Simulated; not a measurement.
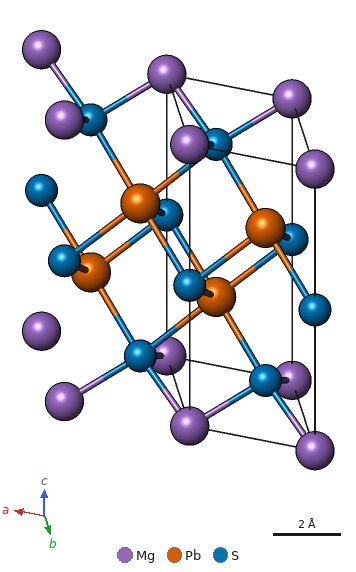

This is the input geometry for a relaxation of crystalline MgPb2S3 (built on the CaSm2S3-164 type type). A ball-and-stick model of the cell of the calculation, repeated 2 × 1 × 1 with one cell outlined, seen from a free direction.

All numbers below come from DFT, r2SCAN+rVV10, plane waves, PAW.

The input:
```yaml
crystal:
  lattice:
    - [3.992353161, 0.0, 0.0]
    - [-1.9961765805, 3.4574792583, 0.0]
    - [0.0, 0.0, 9.9710737559]
  atoms:
    - { symbol: Mg, position: [0.0, 0.0, 0.0] }
    - { symbol: Pb, position: [0.3333333333, 0.6666666667, 0.6787118668] }
    - { symbol: Pb, position: [0.6666666667, 0.3333333333, 0.3212881332] }
    - { symbol: S, position: [0.3333333333, 0.6666666667, 0.1368472818] }
    - { symbol: S, position: [0.6666666667, 0.3333333333, 0.8631527182] }
    - { symbol: S, position: [0.0, 0.0, 0.5] }
kpoints:
  mp_grid: { grid: [6, 6, 2] }
hamiltonian:
  xc: r2scan
  dispersion: rvv10
scf:
  occupations: { method: fermi_dirac, width: 0.03 }
relax:
  f_tol: 0.01
  cell: {}
  max_steps: 120
```

Launched with:
```bash
dft run input.yaml --threads 2 --pin off --max-ram 2211MiB --backend cpu --events-out ev --progress --plain --runs-dir out
```

### Predict the outcome.

No atom moves by more than 0.005 Å relative to the cell. Cell: a = b 3.992 → 4.002 Å (+0.2 %), c 9.971 → 10.067 Å (+1.0 %). Volume +1.4 %. Near-neighbour distances that change, for instance: Pb2–S5 2.949 → 2.965 Å, Pb2–S6 2.913 → 2.930 Å, Mg1–S4 2.679 → 2.688 Å. The space group stays P-3m1 (No. 164). The energy falls by 7.4 meV per cell of the calculation in 4 accepted moves (5 points after the start). The largest force component goes from 0.039 to 0.00045 eV/Å. Pressure: 1.03 GPa at the start and 0.00 GPa at the end. At 1 point the geometry stayed and the basis and grid were re-selected for the new cell (energy shift of 0.2 meV per cell of the calculation at most each time).

The structure at the end:

```
CELL_PARAMETERS angstrom
4.00191 0.00000 0.00000
-2.00095 3.46575 0.00000
0.00000 0.00000 10.06666
ATOMIC_POSITIONS crystal
Mg 0.00000 0.00000 0.00000
Pb 0.33333 0.66667 0.67892
Pb 0.66667 0.33333 0.32108
S 0.33333 0.66667 0.13648
S 0.66667 0.33333 0.86352
S 0.00000 0.00000 0.50000
```

After the run, drawn alike:

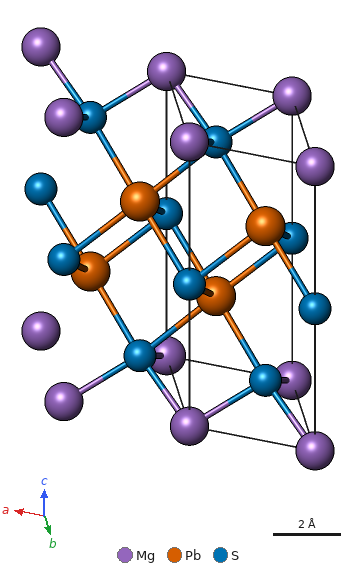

The r2SCAN+rVV10 relaxation behind this (6 atoms in its input) took 56 s on 2 threads of Arm Neoverse V2, with a peak memory of 0.98 GiB. The host was shared with other jobs. The program was a development build.
